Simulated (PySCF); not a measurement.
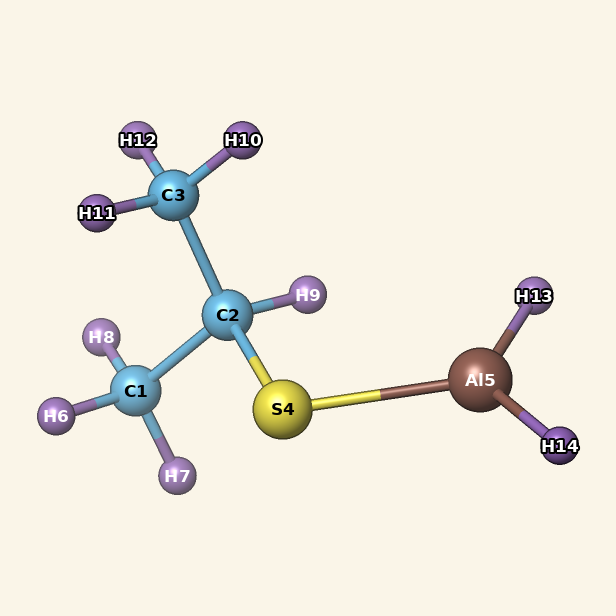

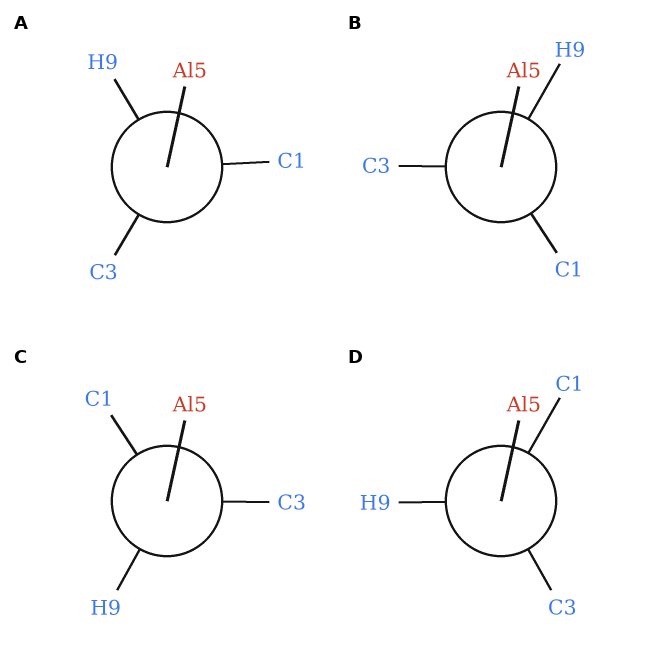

Depth is shown by fading: the farther an atom, the more it takes the colour of the background. Bonds that would overlap in a projection are set slightly apart. The geometry was computed by an optimisation with PBE0-D3(BJ)/def2-SVP. No frequency run is at hand to confirm it as a minimum.

> Which Newman projection shows the view along S4–C2, with S4 in front?

B. The torsion angle Al5–S4–C2–C1 is 134°, anticlinal.

Cost: the PBE0-D3(BJ)/def2-SVP geometry optimisation behind this (14 atoms in its input) took 82 s (wall time) on one thread of Arm Neoverse V1, with a peak memory of 0.52 GiB. The host was shared, so the time is rough.
